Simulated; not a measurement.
# GaC2N2: one candidate of a structure search, part 2 of 3

Aim: relax a trial structure of GaC2N2 and see where it ends.

DFT PBE, scalar-relativistic, plane waves, PAW. The steps go on from the part before.

**4. A loose first relaxation**

input.yaml

```yaml
crystal:
  lattice:
    - [5.83239242, 0.0, 0.0]
    - [0.0, 5.83239242, 0.0]
    - [0.0, 0.0, 5.83239242]
  atoms:
    - { symbol: Ga, position: [0.0, 0.0, 0.0] }
    - { symbol: Ga, position: [0.5, 0.5, 0.5] }
    - { symbol: C, position: [0.18768561, 0.18768561, 0.18768561] }
    - { symbol: C, position: [0.18768561, 0.81231439, 0.81231439] }
    - { symbol: C, position: [0.81231439, 0.18768561, 0.81231439] }
    - { symbol: C, position: [0.81231439, 0.81231439, 0.18768561] }
    - { symbol: "N", position: [0.30350426, 0.30350426, 0.30350426] }
    - { symbol: "N", position: [0.30350426, 0.69649574, 0.69649574] }
    - { symbol: "N", position: [0.69649574, 0.30350426, 0.69649574] }
    - { symbol: "N", position: [0.69649574, 0.69649574, 0.30350426] }
basis:
  ecutwfc: 420
kpoints:
  mp_grid: { grid: [4, 4, 4] }
hamiltonian:
  xc: pbe
scf:
  occupations: { method: gaussian, width: 0.1 }
  lower_state_search: "off"
output:
  forces: true
  stress: true
  eigenvalues: true
relax:
  adjacent_minimum: "off"
  f_tol: 0.04
  max_steps: 70
  cell: { stress_tol: 0.4 }
```

Command:

```
dft run input.yaml --threads 1 --pin off --max-ram 2560MiB --backend cpu --events-out ev --progress --plain --runs-dir out
```

The program printed:

```text
Warning: RAYON_NUM_THREADS=1 ignored (pool sized by the plan → 1); use --threads N
Engine: dft, x86_64-unknown-linux-gnu
Pseudopotentials: kind: paw
Pseudopotential: Ga, paw, valence charge 13, recommended cutoff 420 eV (normal), Ga.paw
Pseudopotential: C, paw, valence charge 4, recommended cutoff 420 eV (normal), C.paw
Pseudopotential: N, paw, valence charge 5, recommended cutoff 420 eV (normal), N.paw
Functional definition: PBE
  parameter kappa = 0.804
  parameter beta = 0.06672455060314922
  exchange = pbe_x(kappa = kappa, mu = beta*pi^2/3)
  correlation = pbe_c(beta = beta)
Crystal: 10 atoms, lattice volume = 198.399 Å³
Basis set: ecut = 420 eV, 3887 PW (Γ), exchange–correlation on 80×80×80 points (8 copies of the dense FFT grid, shifted against one another)
Bands: 41, of which v1, the nominal top of the filled ones, is band 31 counted from 1 (30 counted from 0)
Symmetry: 24 space group operations
Space group: P-43m (ITA 215), of the structure as read, at distance tolerance 5.8e-5 Å
k-points: 10 of 64 (time reversal used)
Non-local potential: Ga, projectors of the file, l = 0: 2, l = 1: 2, l = 2: 3, l = 3: 1
Non-local potential: C, projectors of the file, l = 0: 2, l = 1: 2, l = 2: 1
Non-local potential: N, projectors of the file, l = 0: 2, l = 1: 2, l = 2: 1
PAW form: soft (Blöchl's): semilocal exchange-correlation on the pseudo side does not see the compensation charge
PAW one-centre angular grid: Ga, 590 points (default); XC on 64 Gauss nodes
PAW one-centre angular grid: C, 110 points (default); XC on 64 Gauss nodes
PAW one-centre angular grid: N, 110 points (default); XC on 64 Gauss nodes
Initial density: superposition of atomic densities (neutral atoms: chi_scale 0, normalization atom), corrected by the library's trained network
Initial wavefunctions: pseudopotential atomic-orbital guess
Functional: x = pbe(κ = 0.804, μ = 0.2195149727645171), c = pbe(β = 0.06672455060314922)
SCF iter   1: F=—  HF=-10098.936336 eV  |F-HF|=—  |Δ(HF+E_count)|=         —  Δρ=5.68e-3  dr2=1.21e-1  ethr=1.77e-3  ⟨swp⟩=6.5  Hψ=1884  notcnv=0
preconditioner: auto → LDOS  [metal: Δε(μ)=0.040 eV  Ē_g=14.089 eV  σ=0.100 eV  W_gap=0.22  n_scr=32 (ndim 8)  ℏωp=20.8 eV  f_vac=0.288  D(μ)=10.32/eV (n_scr^D=92)  β→1.0]
SCF iter   2: F=—  HF=-10098.941672 eV  |F-HF|=—  |Δ(HF+E_count)|=   5.34e-3  Δρ=2.80e-3  dr2=3.89e-2  ethr=1.95e-4  ⟨swp⟩=2.0  Hψ=662  notcnv=0  defer=16
SCF iter   3: F=—  HF=-10098.939964 eV  |F-HF|=—  |Δ(HF+E_count)|=   1.71e-3  Δρ=2.04e-3  dr2=1.97e-2  ethr=6.27e-5  ⟨swp⟩=2.9  Hψ=744  notcnv=0  defer=16
SCF iter   4: F=—  HF=-10098.936106 eV  |F-HF|=—  |Δ(HF+E_count)|=   3.86e-3  Δρ=8.80e-4  dr2=3.22e-3  ethr=3.17e-5  ⟨swp⟩=2.0  Hψ=594  notcnv=0  defer=16
SCF iter   5: F=—  HF=-10098.935597 eV  |F-HF|=—  |Δ(HF+E_count)|=   5.10e-4  Δρ=6.25e-4  dr2=1.22e-3  ethr=5.19e-6  ⟨swp⟩=2.3  Hψ=656  notcnv=0  defer=16
SCF iter   6: F=—  HF=-10098.935293 eV  |F-HF|=—  |Δ(HF+E_count)|=   3.04e-4  Δρ=2.79e-4  dr2=2.41e-4  ethr=1.97e-6  ⟨swp⟩=2.0  Hψ=592  notcnv=0  defer=16
SCF iter   7: F=—  HF=-10098.935352 eV  |F-HF|=—  |Δ(HF+E_count)|=   5.86e-5  Δρ=1.38e-4  dr2=2.72e-5  ethr=3.89e-7  ⟨swp⟩=2.0  Hψ=663  notcnv=0  defer=16
SCF iter   8: F=—  HF=-10098.935288 eV  |F-HF|=—  |Δ(HF+E_count)|=   6.38e-5  Δρ=4.90e-5  dr2=6.24e-6  ethr=4.39e-8  ⟨swp⟩=2.0  Hψ=644  notcnv=0  defer=16
SCF iter   9: F=—  HF=-10098.935290 eV  |F-HF|=—  |Δ(HF+E_count)|=   1.80e-6  Δρ=1.91e-5  dr2=9.30e-7  ethr=1.01e-8  ⟨swp⟩=2.0  Hψ=656  notcnv=0  defer=16
SCF iter  10: F=—  HF=-10098.935290 eV  |F-HF|=—  |Δ(HF+E_count)|=   3.66e-7  Δρ=7.01e-6  dr2=1.46e-7  ethr=1.50e-9  ⟨swp⟩=2.0  Hψ=558  notcnv=0  defer=16
SCF iter  11: F=-10098.935290 eV  HF=-10098.935290 eV  |F-HF|=9.80e-9  |Δ(HF+E_count)|=   1.92e-9  Δρ=3.18e-6  dr2=2.72e-8  ethr=1.61e-10  ⟨swp⟩=10.8  Hψ=1652  notcnv=0
SCF 1 converged in 11 iterations: F = -10098.935290 eV  dr2 = 2.72e-8
relax step   1: F+E_penalty+E_count = -10098.93528989 eV  Δ(F+E_penalty+E_count) = +0.000e0 eV  max|allowed force component| = 1.626e0 eV/Å  Δτ_max = 0.0000 Å  P = +1.466 GPa  Ω = 198.399 Å³  (11 SCF iters, dr2 threshold 1.00e-7 eV, accepted)
Crystal: 10 atoms, lattice volume = 197.403 Å³
Initial density: handed on by an earlier stage of this run
Initial wavefunctions: those handed on with the density
iter 1 solved again at ethr=5.56e-4 eV; its pass at ethr=3.10e-3 eV (dr2=3.45e-1 eV) is discarded
SCF iter   1: F=—  HF=-10099.438674 eV  |F-HF|=—  |Δ(HF+E_count)|=         —  Δρ=1.50e-2  dr2=3.52e-1  ethr=5.56e-4  ⟨swp⟩=1.2  Hψ=2017  notcnv=0
preconditioner: auto → LDOS  [metal: Δε(μ)=0.026 eV  Ē_g=14.084 eV  σ=0.100 eV  W_gap=0.14  n_scr=32 (ndim 8)  ℏωp=20.8 eV  f_vac=0.289  D(μ)=10.78/eV (n_scr^D=92)  β→1.0]
SCF iter   2: F=—  HF=-10099.380223 eV  |F-HF|=—  |Δ(HF+E_count)|=   5.85e-2  Δρ=3.74e-3  dr2=2.74e-2  ethr=5.56e-4  ⟨swp⟩=2.2  Hψ=827  notcnv=0
SCF iter   3: F=—  HF=-10099.379239 eV  |F-HF|=—  |Δ(HF+E_count)|=   9.84e-4  Δρ=2.14e-3  dr2=1.92e-2  ethr=4.42e-5  ⟨swp⟩=2.1  Hψ=752  notcnv=0
SCF iter   4: F=—  HF=-10099.377309 eV  |F-HF|=—  |Δ(HF+E_count)|=   1.93e-3  Δρ=1.23e-3  dr2=5.28e-3  ethr=3.10e-5  ⟨swp⟩=2.0  Hψ=563  notcnv=0
SCF iter   5: F=—  HF=-10099.375459 eV  |F-HF|=—  |Δ(HF+E_count)|=   1.85e-3  Δρ=5.07e-4  dr2=1.31e-3  ethr=8.52e-6  ⟨swp⟩=2.1  Hψ=566  notcnv=0
SCF iter   6: F=—  HF=-10099.375284 eV  |F-HF|=—  |Δ(HF+E_count)|=   1.75e-4  Δρ=2.57e-4  dr2=2.19e-4  ethr=2.10e-6  ⟨swp⟩=2.5  Hψ=649  notcnv=0
SCF iter   7: F=—  HF=-10099.375318 eV  |F-HF|=—  |Δ(HF+E_count)|=   3.41e-5  Δρ=1.37e-4  dr2=3.57e-5  ethr=3.54e-7  ⟨swp⟩=2.0  Hψ=660  notcnv=0
SCF iter   8: F=—  HF=-10099.375301 eV  |F-HF|=—  |Δ(HF+E_count)|=   1.69e-5  Δρ=5.78e-5  dr2=6.96e-6  ethr=5.75e-8  ⟨swp⟩=2.0  Hψ=668  notcnv=0
SCF iter   9: F=—  HF=-10099.375304 eV  |F-HF|=—  |Δ(HF+E_count)|=   3.10e-6  Δρ=2.24e-5  dr2=1.17e-6  ethr=1.12e-8  ⟨swp⟩=2.0  Hψ=684  notcnv=0
SCF iter  10: F=-10099.375305 eV  HF=-10099.375305 eV  |F-HF|=8.30e-8  |Δ(HF+E_count)|=   2.52e-7  Δρ=1.07e-5  dr2=2.80e-7  ethr=1.61e-9  ⟨swp⟩=6.8  Hψ=1695  notcnv=0
SCF 2 converged in 10 iterations: F = -10099.375305 eV  dr2 = 2.80e-7
relax step   2: F+E_penalty+E_count = -10099.37530461 eV  Δ(F+E_penalty+E_count) = -4.400e-1 eV  max|allowed force component| = 4.484e-1 eV/Å  Δτ_max = 0.0588 Å  P = -0.179 GPa  Ω = 197.403 Å³  energy of the carried Pulay correction = +1.966e-3 eV  (10 SCF iters, dr2 threshold 1.00e-6 eV, accepted)
Crystal: 10 atoms, lattice volume = 194.618 Å³
Basis set: ecut = 420 eV, 3791 PW (Γ), exchange–correlation on 80×80×80 points (8 copies of the dense FFT grid, shifted against one another)
iter 1 solved again at ethr=3.33e-4 eV; its pass at ethr=3.10e-3 eV (dr2=2.06e-1 eV) is discarded
SCF iter   1: F=—  HF=-10099.491667 eV  |F-HF|=—  |Δ(HF+E_count)|=         —  Δρ=1.17e-2  dr2=2.15e-1  ethr=3.33e-4  ⟨swp⟩=1.0  Hψ=1959  notcnv=0
preconditioner: auto → LDOS  [metal: Δε(μ)=0.034 eV  Ē_g=14.199 eV  σ=0.100 eV  W_gap=0.19  n_scr=32 (ndim 8)  ℏωp=21.0 eV  f_vac=0.283  D(μ)=10.96/eV (n_scr^D=92)  β→1.0]
SCF iter   2: F=—  HF=-10099.454723 eV  |F-HF|=—  |Δ(HF+E_count)|=   3.69e-2  Δρ=3.18e-3  dr2=1.73e-2  ethr=3.33e-4  ⟨swp⟩=2.1  Hψ=821  notcnv=0
SCF iter   3: F=—  HF=-10099.454888 eV  |F-HF|=—  |Δ(HF+E_count)|=   1.64e-4  Δρ=1.87e-3  dr2=1.25e-2  ethr=2.79e-5  ⟨swp⟩=2.0  Hψ=784  notcnv=0
SCF iter   4: F=—  HF=-10099.452994 eV  |F-HF|=—  |Δ(HF+E_count)|=   1.89e-3  Δρ=1.07e-3  dr2=4.86e-3  ethr=2.02e-5  ⟨swp⟩=2.0  Hψ=460  notcnv=0
SCF iter   5: F=—  HF=-10099.451752 eV  |F-HF|=—  |Δ(HF+E_count)|=   1.24e-3  Δρ=4.13e-4  dr2=9.24e-4  ethr=7.84e-6  ⟨swp⟩=2.0  Hψ=575  notcnv=0
SCF iter   6: F=—  HF=-10099.451640 eV  |F-HF|=—  |Δ(HF+E_count)|=   1.12e-4  Δρ=2.00e-4  dr2=1.54e-4  ethr=1.49e-6  ⟨swp⟩=1.8  Hψ=425  notcnv=0
SCF iter   7: F=—  HF=-10099.451655 eV  |F-HF|=—  |Δ(HF+E_count)|=   1.48e-5  Δρ=9.06e-5  dr2=1.82e-5  ethr=2.49e-7  ⟨swp⟩=2.1  Hψ=578  notcnv=0
SCF iter   8: F=—  HF=-10099.451659 eV  |F-HF|=—  |Δ(HF+E_count)|=   4.20e-6  Δρ=4.35e-5  dr2=2.58e-6  ethr=2.94e-8  ⟨swp⟩=2.0  Hψ=632  notcnv=0
SCF iter   9: F=-10099.451658 eV  HF=-10099.451659 eV  |F-HF|=6.02e-7  |Δ(HF+E_count)|=   4.50e-7  Δρ=2.24e-5  dr2=9.54e-7  ethr=1.61e-9  ⟨swp⟩=7.5  Hψ=1949  notcnv=0
SCF 3 converged in 9 iterations: F = -10099.451658 eV  dr2 = 9.54e-7
relax step   3: F+E_penalty+E_count = -10099.45165819 eV  Δ(F+E_penalty+E_count) = -7.635e-2 eV  max|allowed force component| = 1.422e-1 eV/Å  Δτ_max = 0.0434 Å  P = +0.728 GPa  Ω = 194.618 Å³  energy of the carried Pulay correction = +7.511e-3 eV  (9 SCF iters, dr2 threshold 1.00e-6 eV, accepted)
Crystal: 10 atoms, lattice volume = 196.529 Å³
iter 1 solved again at ethr=1.73e-5 eV; its pass at ethr=3.10e-3 eV (dr2=1.07e-2 eV) is discarded
SCF iter   1: F=—  HF=-10099.458161 eV  |F-HF|=—  |Δ(HF+E_count)|=         —  Δρ=2.30e-3  dr2=8.95e-3  ethr=1.73e-5  ⟨swp⟩=1.3  Hψ=1601  notcnv=0
preconditioner: auto → LDOS  [metal: Δε(μ)=0.021 eV  Ē_g=14.064 eV  σ=0.100 eV  W_gap=0.12  n_scr=32 (ndim 8)  ℏωp=20.9 eV  f_vac=0.289  D(μ)=10.84/eV (n_scr^D=92)  β→1.0]
SCF iter   2: F=—  HF=-10099.456108 eV  |F-HF|=—  |Δ(HF+E_count)|=   2.05e-3  Δρ=7.42e-4  dr2=7.52e-4  ethr=1.44e-5  ⟨swp⟩=2.0  Hψ=722  notcnv=0
SCF iter   3: F=—  HF=-10099.456205 eV  |F-HF|=—  |Δ(HF+E_count)|=   9.62e-5  Δρ=4.47e-4  dr2=4.73e-4  ethr=1.21e-6  ⟨swp⟩=2.0  Hψ=709  notcnv=0
SCF iter   4: F=—  HF=-10099.456030 eV  |F-HF|=—  |Δ(HF+E_count)|=   1.75e-4  Δρ=2.19e-4  dr2=1.92e-4  ethr=7.63e-7  ⟨swp⟩=2.0  Hψ=558  notcnv=0
SCF iter   5: F=—  HF=-10099.456007 eV  |F-HF|=—  |Δ(HF+E_count)|=   2.29e-5  Δρ=7.53e-5  dr2=3.83e-5  ethr=3.10e-7  ⟨swp⟩=2.6  Hψ=685  notcnv=0
SCF iter   6: F=—  HF=-10099.456003 eV  |F-HF|=—  |Δ(HF+E_count)|=   3.71e-6  Δρ=3.84e-5  dr2=9.76e-6  ethr=6.17e-8  ⟨swp⟩=1.7  Hψ=424  notcnv=0
SCF iter   7: F=—  HF=-10099.456002 eV  |F-HF|=—  |Δ(HF+E_count)|=   7.75e-7  Δρ=2.81e-5  dr2=1.76e-6  ethr=1.57e-8  ⟨swp⟩=2.0  Hψ=668  notcnv=0
SCF iter   8: F=-10099.456001 eV  HF=-10099.456002 eV  |F-HF|=2.69e-7  |Δ(HF+E_count)|=   4.70e-7  Δρ=1.46e-5  dr2=5.01e-7  ethr=1.61e-9  ⟨swp⟩=6.8  Hψ=1863  notcnv=0
SCF 4 converged in 8 iterations: F = -10099.456001 eV  dr2 = 5.01e-7
relax step   4: F+E_penalty+E_count = -10099.45600139 eV  Δ(F+E_penalty+E_count) = -4.343e-3 eV  max|allowed force component| = 1.747e-2 eV/Å  Δτ_max = 0.0089 Å  P = +0.032 GPa  Ω = 196.529 Å³  energy of the carried Pulay correction = +3.697e-3 eV  (8 SCF iters, dr2 threshold 1.00e-6 eV, accepted)
Initial wavefunctions: pseudopotential atomic-orbital guess (no wavefunctions were taken with the density)
iter 1 solved again at ethr=1.26e-7 eV; its pass at ethr=3.10e-3 eV (dr2=7.84e-5 eV) is discarded
SCF iter   1: F=—  HF=-10099.452786 eV  |F-HF|=—  |Δ(HF+E_count)|=         —  Δρ=3.94e-5  dr2=8.43e-7  ethr=1.26e-7  ⟨swp⟩=3.0  Hψ=2988  notcnv=0
preconditioner: auto → LDOS  [metal: Δε(μ)=0.021 eV  Ē_g=14.082 eV  σ=0.100 eV  W_gap=0.12  n_scr=32 (ndim 8)  ℏωp=20.9 eV  f_vac=0.287  D(μ)=10.85/eV (n_scr^D=92)  β→1.0]
SCF iter   2: F=—  HF=-10099.452792 eV  |F-HF|=—  |Δ(HF+E_count)|=   5.95e-6  Δρ=1.63e-5  dr2=3.51e-7  ethr=1.36e-9  ⟨swp⟩=2.0  Hψ=724  notcnv=0
SCF iter   3: F=—  HF=-10099.452792 eV  |F-HF|=—  |Δ(HF+E_count)|=   1.57e-7  Δρ=9.03e-6  dr2=1.94e-7  ethr=5.66e-10  ⟨swp⟩=2.0  Hψ=624  notcnv=0
SCF iter   4: F=—  HF=-10099.452791 eV  |F-HF|=—  |Δ(HF+E_count)|=   4.43e-8  Δρ=4.49e-6  dr2=8.47e-8  ethr=3.13e-10  ⟨swp⟩=2.0  Hψ=460  notcnv=0
SCF iter   5: F=—  HF=-10099.452791 eV  |F-HF|=—  |Δ(HF+E_count)|=   4.12e-9  Δρ=1.95e-6  dr2=2.46e-8  ethr=1.37e-10  ⟨swp⟩=2.6  Hψ=606  notcnv=0
SCF iter   6: F=-10099.452791 eV  HF=-10099.452791 eV  |F-HF|=5.40e-9  |Δ(HF+E_count)|=   2.85e-9  Δρ=1.09e-6  dr2=6.00e-9  ethr=1.03e-11  ⟨swp⟩=4.4  Hψ=1817  notcnv=0
SCF 5 converged in 6 iterations: F = -10099.452791 eV  dr2 = 6.00e-9
relax step   5: F+E_penalty+E_count = -10099.45279148 eV  Δ(F+E_penalty+E_count) = +3.210e-3 eV  max|allowed force component| = 1.771e-2 eV/Å  Δτ_max = 0.0000 Å  P = +0.006 GPa  Ω = 196.529 Å³  stress off target by 5.68e-3 GPa  SCF on the basis re-selected at this cell (its energy is not comparable with the rows above)  (6 SCF iters)
basis re-selected at this cell: Δ(F+E_penalty+E_count) = +3.210e-3 eV, ΔP = -0.027 GPa vs the last step (what re-selecting the basis moved, of the pressure what is left beyond the Pulay correction that the steps carried, after the strain that the cell walked since its last selection, with what the two solves' SCF thresholds leave and, on support functions, any second-order correction that the steps lacked; it is no measure of the basis error at this ecutwfc). This SCF's stress stands 5.68e-3 GPa from its target on what of the cell is left free (relax.cell.stress_tol is 4.00e-1 GPa) and its largest allowed force component is 1.77e-2 eV/Å (relax.f_tol is 4.00e-2 eV/Å): within both
SCF converged after 6 iterations
Free energy (F): -10099.452791 eV
Harris-Foulkes:  -10099.452791 eV  (|F-HF|=5.40e-9)
Internal energy: -10099.398543 eV  (E = F + TS)
E sigma→0 (E₀):  -10099.425667 eV
Entropy (-TS):   -0.054248 eV (-5.425 meV/atom)
Fermi energy:    3.861462 eV
--- Per-component energies (eV) ---
  E_band       = -526.857393
  E_kinetic    = 1088.752179
  E_local      = -7718.040865  (includes V_loc(G=0)·N_el)
  E_nonlocal   = 1159.650061
  E_hartree    = 3262.080436
  E_xc         = -552.519178
  E_vxc        = -635.019689  (∫ρ·V_xc dr)
  E_paw        = -4896.482165  (= ΣΔE_a)
  E_vpaw       = -946.361281  (= ΣTr[D̂ρ^β])
  E_aug_tail   = 0.000190  (compensation charges beyond the density's cutoff)
  E_ewald      = -2442.839201
  E_smearing   = -0.054248  (= −TS)
  E_closure    = 0.000000  (closes the sum)
  Σ components = -10099.452791   (vs F -10099.452791, Δ=0.00e0)
--- Forces (eV/Å), atoms counted from 1 ---
  atom   1  Ga     0.00000000     0.00000000    -0.00000000
  atom   2  Ga    -0.00000000    -0.00000000     0.00000000
  atom   3  C      0.00113819     0.00113819     0.00113819
  atom   4  C      0.00113819    -0.00113819    -0.00113819
  atom   5  C     -0.00113819     0.00113819    -0.00113819
  atom   6  C     -0.00113819    -0.00113819     0.00113819
  atom   7  N      0.01771377     0.01771377     0.01771377
  atom   8  N      0.01771377    -0.01771377    -0.01771377
  atom   9  N     -0.01771377     0.01771377    -0.01771377
  atom  10  N     -0.01771377    -0.01771377     0.01771377
  max |Σ_I F_I| component: 1.91e-16 eV/Å
--- Stress (GPa, compression-positive) ---
        0.005677       0.000000      -0.000000
        0.000000       0.005677      -0.000000
       -0.000000      -0.000000       0.005677
  P = ⅓ Tr σ = 0.0057 GPa (0.057 kbar)
--- Band table (eV; the first three rows and the last of 10) ---
  k-point 0: bands = ["-16.7669", "-16.5827", "-16.5827", "-16.5827", "-13.6970", "-13.6970", "-13.6970", "-13.5329", "-13.5329", "-13.1447", "-13.1447", "-13.1447", "-12.9758", "-12.9758", "-9.3921", "-7.3672", "-6.3170", "-6.3170", "-6.3170", "-3.3856", "-3.3856", "-3.3856", "-3.0743", "-3.0743", "-2.5687", "-2.5687", "-2.5687", "-2.4648", "-2.4648", "-2.4648", "3.6736", "3.6736", "3.6736", "4.4907", "4.4907", "5.3147", "6.2061", "6.2061", "6.2061", "6.7449", "8.5173"]
  k-point 1: bands = ["-16.7488", "-16.6006", "-16.5826", "-16.5826", "-13.6978", "-13.6966", "-13.6966", "-13.5328", "-13.5326", "-13.1502", "-13.1447", "-13.1447", "-12.9758", "-12.9756", "-9.2556", "-7.8127", "-6.3136", "-6.3136", "-5.8484", "-3.7577", "-3.5008", "-3.5008", "-2.9978", "-2.8676", "-2.5873", "-2.5596", "-2.5421", "-2.5421", "-2.3563", "-2.3563", "3.7705", "3.7705", "3.7843", "4.4054", "4.6716", "5.7090", "5.8734", "5.8734", "5.9812", "6.9000", "8.1328"]
  k-point 2: bands = ["-16.7245", "-16.6247", "-16.5825", "-16.5825", "-13.6987", "-13.6962", "-13.6962", "-13.5328", "-13.5323", "-13.1557", "-13.1447", "-13.1447", "-12.9758", "-12.9753", "-9.0526", "-8.2075", "-6.3102", "-6.3102", "-5.4351", "-4.0809", "-3.5920", "-3.5920", "-2.8477", "-2.7952", "-2.7281", "-2.5836", "-2.5470", "-2.5470", "-2.2402", "-2.2402", "3.8917", "3.8917", "4.0177", "4.1999", "4.9400", "5.5515", "5.5515", "5.6711", "6.5957", "6.6346", "7.7327"]
  k-point 9: bands = ["-16.7059", "-16.6009", "-16.6009", "-16.6009", "-13.6972", "-13.6972", "-13.6972", "-13.5321", "-13.5321", "-13.1442", "-13.1442", "-13.1442", "-12.9750", "-12.9750", "-9.4366", "-7.2832", "-6.3678", "-6.3678", "-6.3678", "-3.4577", "-3.4577", "-3.4577", "-2.9931", "-2.9931", "-2.9931", "-2.5541", "-2.5541", "-2.3229", "-2.3229", "-2.3229", "4.1397", "4.1397", "4.1397", "4.6059", "4.6059", "5.9247", "6.1154", "6.1154", "6.1154", "7.9307", "7.9307"]
--- Relaxed structure (4 steps of the walk, 4 accepted, 1 SCFs on fresh bases) ---
  F+E_penalty+E_count = -10099.45279148 eV   max|allowed force component| = 1.771e-2 eV/Å   (the final SCF, on the basis selected at the relaxed cell)
  cell:  # Å, volume = 196.5294 Å³
    - [5.814010932173042, -4.365441207277734e-33, -7.896312771987667e-33]
    - [-6.162975822039154e-33, 5.814010932173042, -7.446929118297312e-33]
    - [-7.382731453484405e-33, -7.446929118297312e-33, 5.814010932173042]
  atoms:
    - { symbol: Ga, position: [-2.3794331396882125e-19, -3.8665788519933844e-19, -7.435728561525739e-20] }
    - { symbol: Ga, position: [0.49999999999999994, 0.49999999999999994, 0.49999999999999994] }
    - { symbol: C, position: [0.1951302213548727, 0.1951302213548727, 0.1951302213548727] }
    - { symbol: C, position: [0.1951302213548727, 0.8048697786451272, 0.8048697786451272] }
    - { symbol: C, position: [0.8048697786451272, 0.1951302213548727, 0.8048697786451272] }
    - { symbol: C, position: [0.8048697786451272, 0.8048697786451272, 0.1951302213548727] }
    - { symbol: N, position: [0.31273965668922993, 0.31273965668922993, 0.31273965668922993] }
    - { symbol: N, position: [0.31273965668922993, 0.6872603433107699, 0.6872603433107699] }
    - { symbol: N, position: [0.6872603433107699, 0.31273965668922993, 0.6872603433107699] }
    - { symbol: N, position: [0.6872603433107699, 0.6872603433107699, 0.31273965668922993] }
```

It took 21 s on 1 thread of AMD EPYC 9R14 (Zen 4), shared host; peak memory 0.47 GiB.

Relaxation path:

```
step  energy from step 1 (eV/cell)  largest force component (eV/Å)  pressure (GPa)  volume (Å³)
   1                        0.0000                          1.6260            1.47       198.40
   2                       -0.4400                          0.4484           -0.18       197.40
   3                       -0.5164                          0.1422            0.73       194.62
   4                       -0.5207                          0.0175            0.03       196.53
   5                       -0.5175                          0.0177            0.01       196.53
```

Step 1 is the start. Step 5 repeats the geometry before it on a plane-wave basis chosen anew for that cell, so its energy need not be comparable with the rows above.

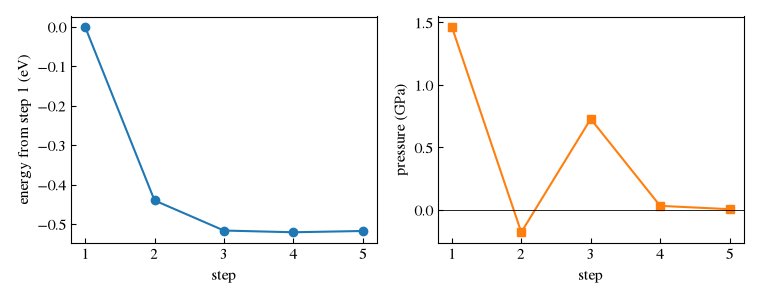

Energy and pressure along the relaxation.

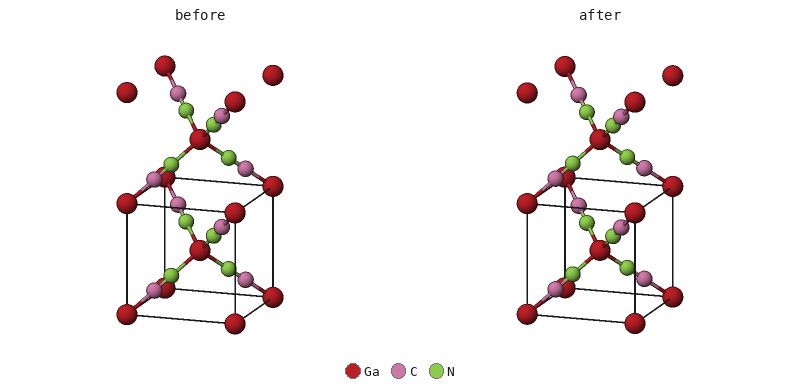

The structure before (left) and after (right) the relaxation, drawn at the same scale. The change is too small to see at this scale.

|  | before | after | change |
| --- | --- | --- | --- |
| a (Å) | 5.832 | 5.814 | -0.3 % |
| b (Å) | 5.832 | 5.814 | -0.3 % |
| c (Å) | 5.832 | 5.814 | -0.3 % |
| volume (Å³/atom) | 19.84 | 19.65 | -0.9 % |
| shortest distance (Å) | 1.170 | 1.184 | +1.2 % |
| space group (0.01 Å) | P-43m | P-43m | same |

The run keeps the 24 symmetry operations of the start, so it could not have lowered the symmetry.

[end of part 2 of 3]
